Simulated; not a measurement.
## Abstraction of Cl: CH2ClI + SiH2(CH3) → CH2I + SiH2(CH3)Cl

Species: CH2ClI (chloroiodomethane) `ClCI`, singlet; SiH2(CH3), doublet; CH2I `[CH2]I`, doublet; SiH2(CH3)Cl ((chlorosilyl)methane), singlet. A radical takes Cl: the energy is the difference in strength between the C–Cl bond broken and the Si–Cl bond made.

Shapes, held fixed at every level: PBE0-D4/def2-TZVP. Programs: an electronic-structure code. The zero-point and thermal change to 298 K, harmonic and unscaled (PBE0-D4/def2-TZVP), is -4.9 kJ/mol.

```json
{"level": "MP2/def2-SVP", "kind": "perturbation theory", "ΔH(298 K) (kJ/mol)": "-121.5", "less CCSD(T)/def2-TZVPP": "+17.1", "core time (sum over the molecules)": "–"}
{"level": "r2SCAN-D4/def2-TZVPP", "kind": "meta-GGA", "ΔH(298 K) (kJ/mol)": "-143.1", "less CCSD(T)/def2-TZVPP": "-4.5", "core time (sum over the molecules)": "38 s"}
{"level": "BHLYP-D4/def2-TZVPP", "kind": "global hybrid", "ΔH(298 K) (kJ/mol)": "-150.8", "less CCSD(T)/def2-TZVPP": "-12.2", "core time (sum over the molecules)": "22 s"}
{"level": "PBE0-D4/def2-TZVPP", "kind": "global hybrid", "ΔH(298 K) (kJ/mol)": "-132.1", "less CCSD(T)/def2-TZVPP": "+6.5", "core time (sum over the molecules)": "20 s"}
{"level": "wB97M-V/def2-TZVPP", "kind": "range-separated hybrid", "ΔH(298 K) (kJ/mol)": "-143.9", "less CCSD(T)/def2-TZVPP": "-5.3", "core time (sum over the molecules)": "76 s"}
{"level": "B2PLYP/def2-TZVPP", "kind": "double hybrid", "ΔH(298 K) (kJ/mol)": "-139.8", "less CCSD(T)/def2-TZVPP": "-1.2", "core time (sum over the molecules)": "33 s"}
{"level": "CCSD(T)/def2-SVP", "kind": "coupled cluster or CI", "ΔH(298 K) (kJ/mol)": "-127.9", "less CCSD(T)/def2-TZVPP": "+10.7", "core time (sum over the molecules)": "13 s"}
{"level": "CCSD(T)/def2-TZVPP", "kind": "coupled cluster or CI", "ΔH(298 K) (kJ/mol)": "-138.6", "less CCSD(T)/def2-TZVPP": "0.0", "core time (sum over the molecules)": "3.6 min"}
```

The highest level, CCSD(T)/def2-TZVPP, gives ΔH(298 K) = -138.6 kJ/mol; the levels span -150.8 to -121.5. The column of differences is taken from that level and isn't an error. No measured value is set beside it here. Open shells run unrestricted. For atoms past krypton def2 sets carry core potentials with scalar relativity. Outer-core shells of I are correlated in most correlated rows, in sets that cover them unevenly. Core time is wall time times threads, on shared x86 and Arm servers, and rough.

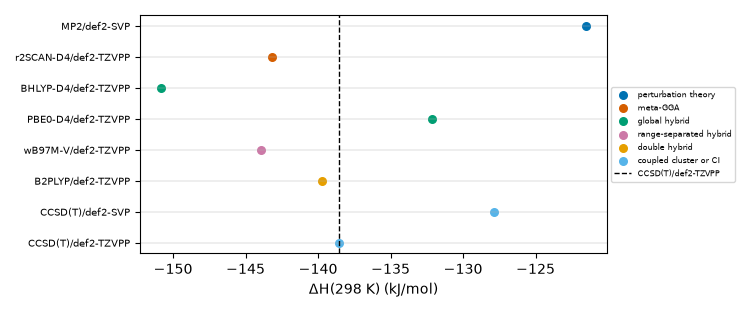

The values of the table, level by level.

Time and hardware: 32 timed runs behind this (inputs of 4 to 8 atoms) needed 0.8 to 74 s of wall time each (median 3.7 s), on 2 to 4 threads of Arm Neoverse V1 (where recorded). For example: CCSD(T)/def2-SVP single point (4 runs), 0.8 to 2 s each; PBE0-D4/def2-TZVPP single point (4 runs), 1.1 to 3.4 s each; BHLYP-D4/def2-TZVPP single point (4 runs), 1.2 to 3.3 s each; wB97M-V/def2-TZVPP single point (4 runs), 4 to 13 s each; CCSD(T)/def2-TZVPP single point (4 runs), 8 to 40 s each; PBE0-D4/def2-TZVP vibrational analysis (4 runs), 19 to 74 s each. This isn't a like-for-like benchmark. Some hosts were shared, so the times are rough. The program was a development build.
